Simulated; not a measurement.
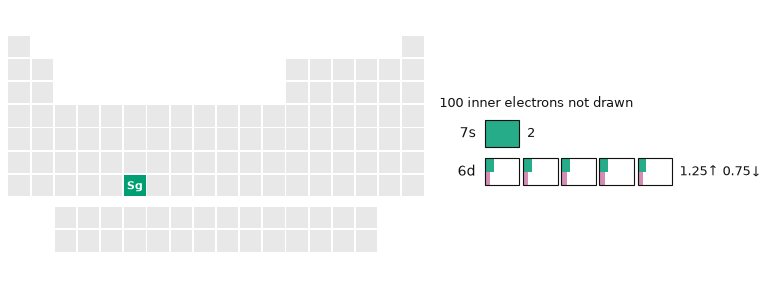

Figure 1. Left, the place of seaborgium in the periodic table; right, the outer shells as the input fills them: a box for each of the 2l + 1 orbitals, shaded by the share of the shell that is filled, up spin in the upper half and down spin in the lower, with the electron count at the right.

Atomic calculation, with input and output: Sg²⁺

System: the seaborgium ion Sg²⁺ in the configuration [Rn] 5f14 6d2 7s2 (6d: 1.25 up, 0.75 down).
Method: scalar-relativistic Kohn-Sham, LDA (Slater exchange, Perdew-Wang correlation), spin-polarised, spherical densities, finite nucleus (the in-house radial solver).

### The program's output
```
1s      1   1.0000       -6085.77587617
2s      1   1.0000       -1206.93302307
2p      1   3.0000        -941.43504729
3s      1   1.0000        -318.69973047
3p      1   3.0000        -247.21194090
3d      1   5.0000        -198.45735226
4s      1   1.0000         -88.41873804
4p      1   3.0000         -65.21897112
4d      1   5.0000         -46.65287910
4f      1   7.0000         -28.61102554
5s      1   1.0000         -22.02214387
5p      1   3.0000         -14.41066089
5d      1   5.0000          -7.84411852
5f      1   7.0000          -1.84069233
6s      1   1.0000          -4.08480233
6p      1   3.0000          -2.22477767
7s      1   1.0000          -0.84648476
6d      1   1.2500          -0.80310222
1s      2   1.0000       -6085.77587833
2s      2   1.0000       -1206.93257952
2p      2   3.0000        -941.43463998
3s      2   1.0000        -318.69954633
3p      2   3.0000        -247.21175370
3d      2   5.0000        -198.45704896
4s      2   1.0000         -88.41837219
4p      2   3.0000         -65.21861231
4d      2   5.0000         -46.65246698
4f      2   7.0000         -28.61064207
5s      2   1.0000         -22.02134644
5p      2   3.0000         -14.40991377
5d      2   5.0000          -7.84325703
5f      2   7.0000          -1.83833381
6s      2   1.0000          -4.08034384
6p      2   3.0000          -2.21681810
7s      2   1.0000          -0.83787766
6d      2   0.7500          -0.79278688
Etot -40434.3869403919
Ekin 51202.719398213994
Encl -105638.23439824674
Eh 14595.7710181226
Exc -594.6429584817495
err 7.260244875401094e-09
it 15
```

### Slater integrals of the outer shells (hartree)

```
 integral   value
F0(6d,6d)  0.4483
F2(6d,6d)  0.2388
F4(6d,6d)  0.1592
F0(6d,7s)  0.3806
G2(6d,7s)  0.1432
F0(6d,5f)  0.5609
F2(6d,5f)  0.1656
F4(6d,5f)  0.0828
G1(6d,5f)  0.0675
G3(6d,5f)  0.0563
G5(6d,5f)  0.0441
F0(7s,7s)  0.3444
F0(7s,5f)  0.4359
G3(7s,5f)  0.0219
```

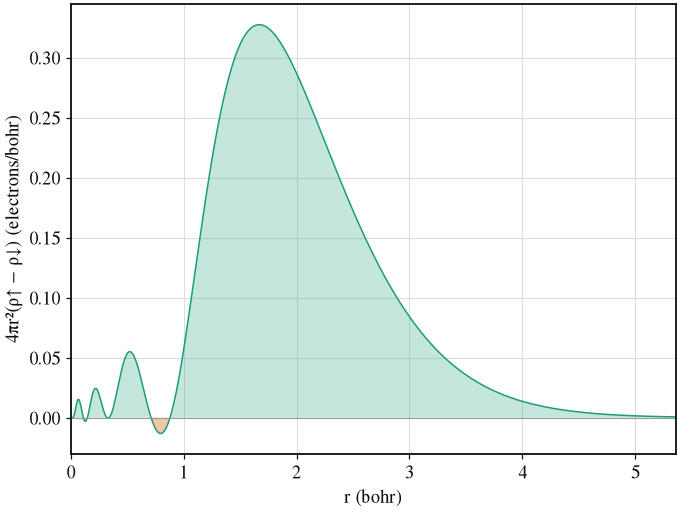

Figure 2. The radial spin density. The curve integrates to 0.5 unpaired electrons, held by 6d (+0.5). Its largest value, 0.327 electrons/bohr, lies near r = 1.7 bohr. Regions of the opposite sign are negligible.

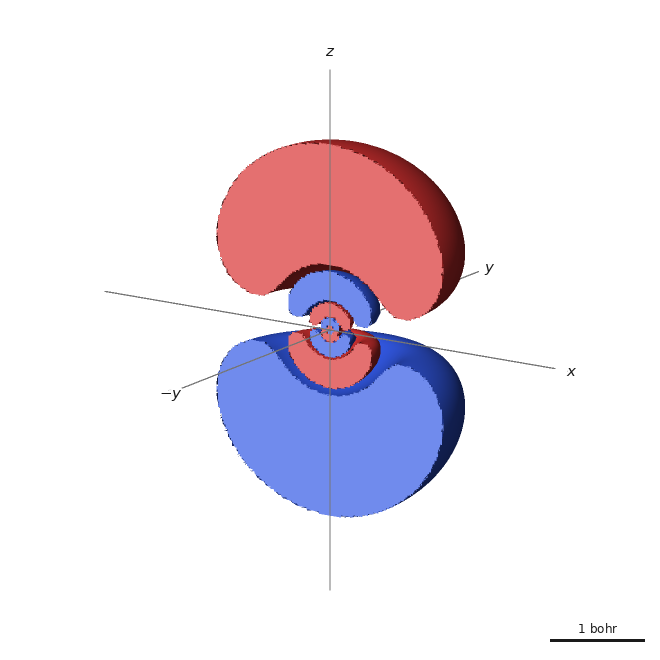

Figure 3. One occupied orbital of down spin is shown. The surface of constant |ψ| that holds about 85 % of the electron is drawn, red where ψ is positive and blue where it is negative, with the half in front of the xz plane cut away and the cut face painted. The radial function comes from the spherical calculation and is multiplied by a real spherical harmonic; the overall sign is chosen so that the largest lobe of P(r) is positive; at the scalar-relativistic level it is the large component. It is 6p(z) of down spin. It has the nodal plane xy and 4 radial nodes, at r = 0.0490, 0.139, 0.313 and 0.682 bohr; only the outer 3 can be made out at this scale. The outermost maximum of P² lies at 1.21 bohr, ⟨r⟩ = 1.36 bohr, 90 % of the charge lies within 1.95 bohr, and the eigenvalue is −60.3 eV, with 3 electrons in the shell for this spin.

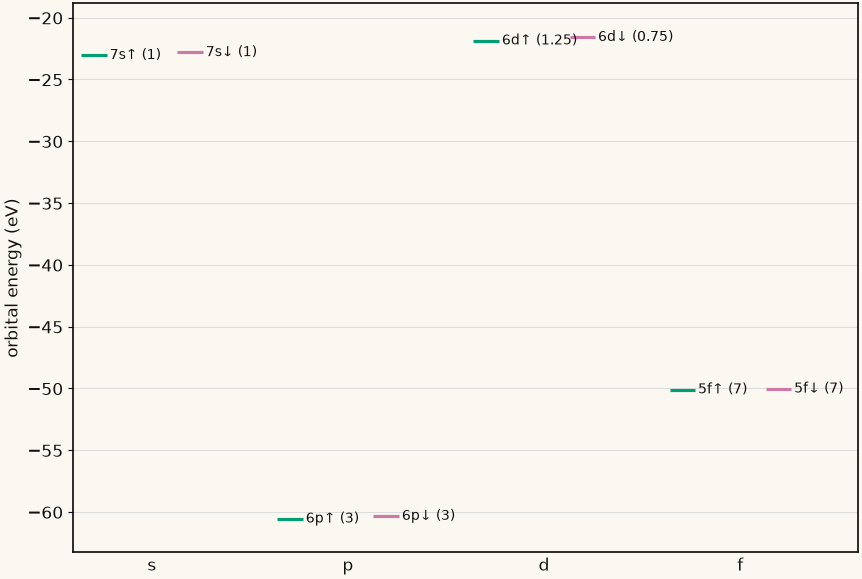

Figure 4. The outer levels are drawn by angular momentum (occupations in brackets, up spins at the left of each column and down spins at the right). The highest occupied level is 6d down at −21.6 eV. The highest 4 occupied levels, from the top down, are 6d down (−21.6 eV), 6d up (−21.9 eV), 7s down (−22.8 eV), 7s up (−23.0 eV). The largest exchange splitting (down less up) among the shells drawn in both spins is that of 6d, 0.281 eV.

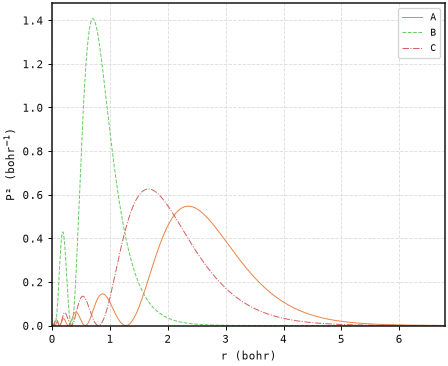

Figure 5. The radial probability densities P² of 7s up, 5f up and 6d up. A is 7s up; B is 5f up; C is 6d up. 5f up: outer maximum at 0.704 bohr, ⟨r⟩ = 0.860 bohr, 1 node, eigenvalue −50.1 eV; 6d up: outer maximum at 1.66 bohr, ⟨r⟩ = 2.02 bohr, 3 nodes, eigenvalue −21.9 eV; 7s up: outer maximum at 2.35 bohr, ⟨r⟩ = 2.61 bohr, 6 nodes, eigenvalue −23.0 eV. The innermost lobes are too small to be seen at this scale.

### The input
```
Z 106
configuration [Rn] 5f14 7s2 6d1.25 6d0.75
relativity scalar-relativistic
functional lda,pw
spin polarised
nucleus finite rms 5.9666 fm
c 137.035999084
```

Energies in input and log are in hartree, lengths in bohr (the nuclear radius in fm).

### Key numbers

```
                       quantity                      value
                        outcome                  converged
                   total energy        −40434.3869 hartree
                 kinetic energy         51202.7194 hartree
        electron–nucleus energy       −105638.2344 hartree
                 Hartree energy         14595.7710 hartree
    exchange–correlation energy        −594.642958 hartree
radius at density 0.001 e/bohr³                  4.17 bohr
                 SCF iterations                         15
                       hardware  1 CPU thread, shared host
```

Timing: the run behind this took 0.39 s on one thread (processor not recorded).
